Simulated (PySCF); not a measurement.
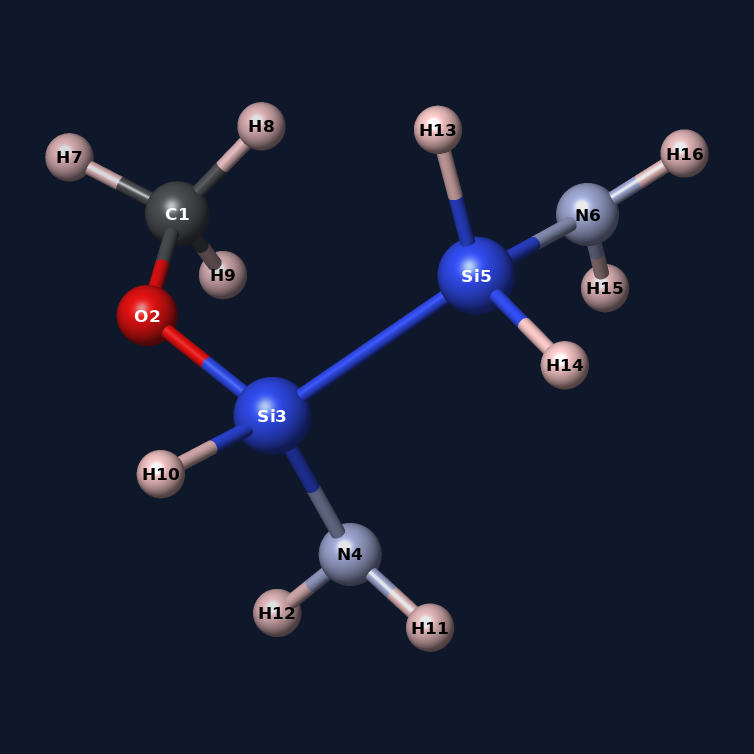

The geometry was computed by an optimisation with GFN2-xTB. No frequency run is at hand to confirm it as a minimum. Properties computed with B3LYP/pcJ-1 indirect spin-spin coupling, non-relativistic, gas phase (PySCF 2.14.0). Isotopes: 13C, 1H, 15N, 17O, 29Si.

Give the spin–spin coupling constants of these pairs, with the number of bonds between them: Si3/Si5, Si3/H11, Si3/N6, N6/H14, Si3/H7, Si5/H12, N6/H10.

| pair | bonds apart | J (Hz) |
| --- | --- | --- |
| Si3, Si5 | 1 | 121.8 |
| Si3, H11 | 2 | −7.0 |
| Si3, N6 | 2 | 2.8 |
| N6, H14 | 2 | −1.6 |
| Si3, H7 | 3 | −14.0 |
| Si5, H12 | 3 | −10.0 |
| N6, H10 | 3 | −3.4 |

The geometry is semi-empirical. Around Si such bond lengths and angles can be off by a tenth of an ångström or more and by several degrees, and values that hang on the shape move with them.

Run time: the B3LYP/pcJ-1 indirect spin-spin coupling run behind this (16 atoms in its input) took 69 s of wall time on one thread of Arm Neoverse V2, with a peak memory of 1.1 GiB. The host was shared with other jobs, which can slow a run.
